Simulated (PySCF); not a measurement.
## Run report: C6H11F, NMR shielding calculation

C6H11F, computed with GIAO LDA/MINI NMR shielding, non-relativistic, IEF-PCM cyclohexane (PySCF 2.14.0).

The geometry comes from this level: GFN2-xTB. It belongs to a series of runs on one base structure; here: solvent cyclohexane; LDA/MINI; damp 0.2; conv 1e-07. Figures and captions count atoms from 1; the log counts them from 0 in places.

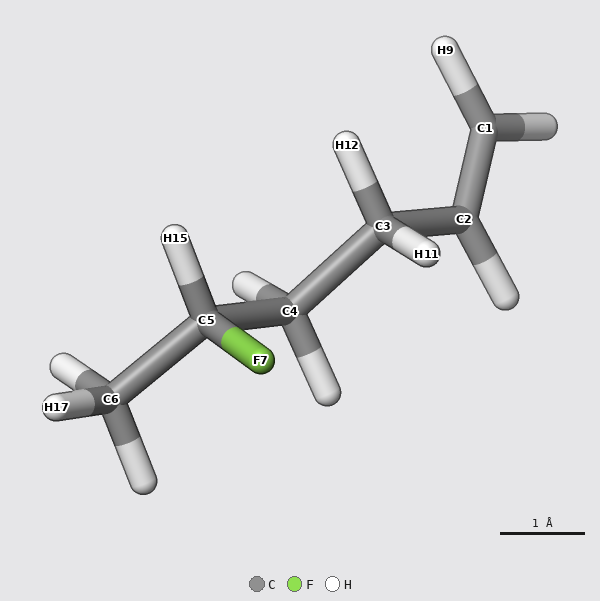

The structure (stick view, seen at a tilt; atoms are numbered from 1 in the order of the input). Bond lengths as drawn: C–C 1.32 to 1.53 Å, C–F 1.39 Å and C–H 1.08 to 1.10 Å.

## Results in brief

| quantity | value |
| --- | --- |
| outcome | converged |
| total energy | −329.665276 hartree |
| HOMO | −7.27 eV |
| LUMO | −2.36 eV |
| dipole moment | 1.28 D |
| isotropic shielding, C | 99.8 to 196.1 ppm |
| isotropic shielding, F | 434.4 ppm |
| isotropic shielding, H | 24.0 to 29.2 ppm |
| hardware | 1 CPU thread, shared host |
| wall time | 5.1 s |
| peak memory | 0.52 GiB |

## Remarks

Settings chosen away from the usual ones: solvent cyclohexane; LDA/MINI; damp 0.2; conv 1e-07.

## The input
```
{"job": {"kind": "nmr", "xc": "LDA", "basis": "MINI", "solvent": "cyclohexane", "pop": true, "scf": {"damp": 0.2, "conv": 1e-07}}, "charge": 0, "multiplicity": 1}
C     -3.220575     0.058943    -0.416068
C     -2.021800     0.001331    -0.964020
C     -0.809986     0.692751    -0.427531
C      0.285884    -0.318945    -0.076589
C      1.541725     0.353611     0.468284
C      2.607114    -0.647204     0.888597
F      2.073251     1.172093    -0.517379
H     -4.065743    -0.460621    -0.834474
H     -3.410538     0.637281     0.473764
H     -1.858708    -0.587462    -1.857749
H     -0.419532     1.380126    -1.182808
H     -1.074348     1.273090     0.458685
H      0.554038    -0.887600    -0.969422
H     -0.085687    -1.015762     0.676319
H      1.291369     1.027477     1.298811
H      2.237347    -1.257515     1.706973
H      3.503456    -0.123977     1.211880
H      2.863973    -1.291299     0.051069
```

The first line tells a small driver script what to run in PySCF; the rest is the geometry in Å.

Launch command:
```bash
OMP_NUM_THREADS=1 python <driver script> task.json out
```

## What the program printed
```
damping 0.20 in the first 6 cycles
final grid: 137944 points
cycle   1  E = -329.6169771439  dE =  6.885e-01  |g| = 3.601e-01  |ddm| = 6.161e+00
cycle   2  E = -329.6401737924  dE = -2.320e-02  |g| = 2.797e-01  |ddm| = 1.110e+00
cycle   3  E = -329.6478135242  dE = -7.640e-03  |g| = 2.314e-01  |ddm| = 7.896e-01
cycle   4  E = -329.6489545457  dE = -1.141e-03  |g| = 2.252e-01  |ddm| = 6.907e-01
cycle   5  E = -329.6434977261  dE =  5.457e-03  |g| = 2.535e-01  |ddm| = 7.100e-01
cycle   6  E = -329.5771821511  dE =  6.632e-02  |g| = 5.031e-01  |ddm| = 1.132e+00
cycle   7  E = -329.3605078371  dE =  2.167e-01  |g| = 8.968e-01  |ddm| = 2.124e+00
cycle   8  E = -329.6629120337  dE = -3.024e-01  |g| = 8.509e-02  |ddm| = 1.476e+00
cycle   9  E = -329.6652366510  dE = -2.325e-03  |g| = 1.106e-02  |ddm| = 1.348e-01
cycle  10  E = -329.6652696262  dE = -3.298e-05  |g| = 4.169e-03  |ddm| = 2.025e-02
cycle  11  E = -329.6652752543  dE = -5.628e-06  |g| = 1.032e-03  |ddm| = 7.229e-03
cycle  12  E = -329.6652756401  dE = -3.857e-07  |g| = 1.639e-04  |ddm| = 1.862e-03
cycle  13  E = -329.6652756494  dE = -9.320e-09  |g| = 3.020e-05  |ddm| = 3.286e-04
converged SCF energy = -329.6652756494

GIAO shielding tensors (ppm)
atom      isotropic    diamagn.    paramagn.     s11        s22        s33       span
  0 C      108.340     247.846    -139.506     35.754     98.358    190.908    155.154
  1 C       99.817     243.554    -143.738     18.753     85.101    195.596    176.842
  2 C      183.295     233.982     -50.688    169.567    181.882    198.436     28.869
  3 C      186.107     233.196     -47.089    173.302    181.501    203.519     30.218
  4 C      149.668     234.086     -84.418    125.899    135.188    187.917     62.018
  5 C      196.090     239.913     -43.823    184.926    190.613    212.732     27.806
  6 F      434.448     457.307     -22.859    341.917    472.817    488.610    146.693
  7 H       24.251      27.882      -3.631     21.211     22.864     28.677      7.466
  8 H       24.486      26.525      -2.039     20.880     23.254     29.324      8.444
  9 H       23.975      26.712      -2.737     20.986     23.646     27.293      6.307
 10 H       27.820      25.722       2.098     21.160     28.613     33.686     12.526
 11 H       28.215      26.023       2.193     22.164     28.817     33.665     11.501
 12 H       28.673      25.338       3.334     22.323     29.961     33.734     11.410
 13 H       29.000      24.216       4.784     21.515     30.842     34.643     13.129
 14 H       26.436      25.029       1.407     22.097     25.708     31.503      9.407
 15 H       29.179      24.750       4.429     23.182     27.192     37.164     13.983
 16 H       28.706      28.753      -0.048     22.799     25.510     37.808     15.009
 17 H       29.031      25.580       3.451     23.793     27.185     36.115     12.323
```

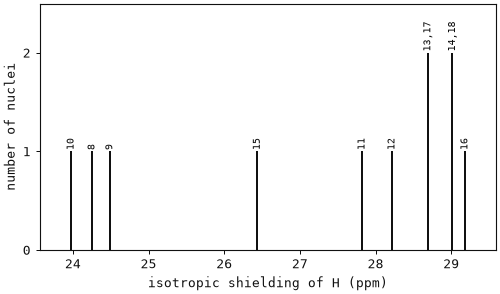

Isotropic shieldings of the hydrogen nuclei in this fixed geometry, labelled by atom number; shielding grows to the right, so chemical shift grows to the left. The least shielded is H10 (24.0 ppm), the most shielded H16 (29.2 ppm).

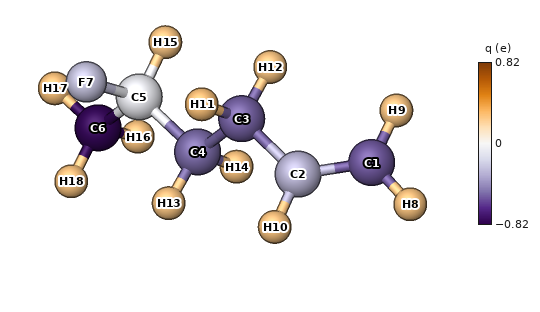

Mulliken charges, as the colour of each atom (ball-and-stick view, seen at a tilt; atoms are numbered from 1 in the order of the input; Mulliken charges depend strongly on the basis). By element: C −0.78 to −0.06, F −0.24 and H +0.26 to +0.28 e.

Hardware: one thread of Arm Neoverse V1. The machine was shared with other jobs.
